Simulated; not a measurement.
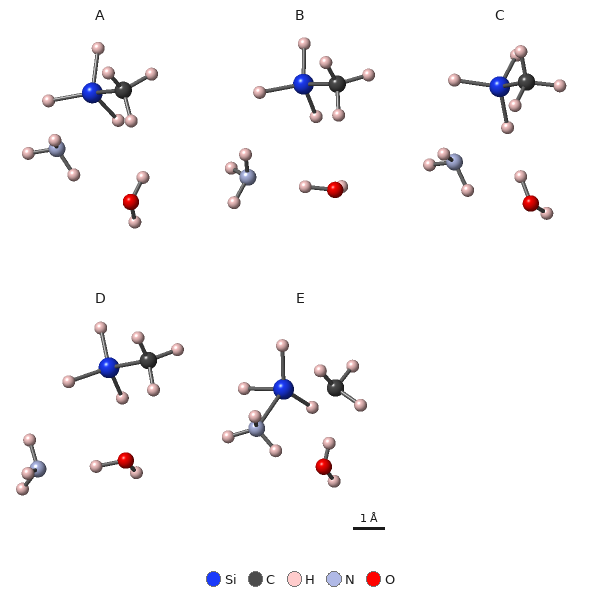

5 geometries from one relaxation of CH11NOSi (started from a transition state, displaced along its imaginary mode), in shuffled order. A ball-and-stick model, seen at a tilt.

Method: RKS PBE0-D4/def2-TZVP. Set-up: force threshold 0.005 eV/Å; at most 200 steps.

> Order the frames from highest to lowest energy.

E, A, C, B, D. They are steps 0, 9, 26, 45, 102, at +373.4 kJ/mol, +65.0 kJ/mol, +16.6 kJ/mol, +2.16 kJ/mol relative to the last. After 89 accepted moves (102 points after the start) the energy has fallen by 373.4 kJ/mol. Largest force component: 17 eV/Å at the start, 0.0032 eV/Å at the end. The line search rejected the trial steps at points 14, 21, 23, 27, 37, 46, 48, 67 and more of the run, counted from 0. The forces were under the threshold at step 69 (counted from 0), but the run went on from there. The largest move after the best rigid fit is that of an H atom, 2.16 Å. Largest moves by element: H 2.16 Å, N 1.47 Å, Si 1.08 Å, C 1.01 Å, O 0.22 Å. Near-neighbour distances that change, for instance: N–Si 1.905 → 4.236 Å, C–Si 2.311 → 1.864 Å, H–O 0.782 → 0.979 Å, H–Si 1.571 → 1.490 Å. New bonds form, among them: C–Si (2.31 → 1.86 Å). Bonds break, among them: N–Si (1.91 → 4.24 Å). Among the angles between lasting bonds that change: H–Si–H 125.7° → 107.1°, H–Si–H 97.2° → 108.4°, H–Si–H 97.6° → 106.4°.

The PBE0-D4/def2-TZVP run behind this (15 atoms in its input) needed 2.1 min (wall time) on 8 threads of Arm Neoverse V2. The command was `dft run in.yaml --threads 8 --pin off --events-out ev --progress --plain --max-ram 19148MiB`. The host was shared, and the program was a development build.
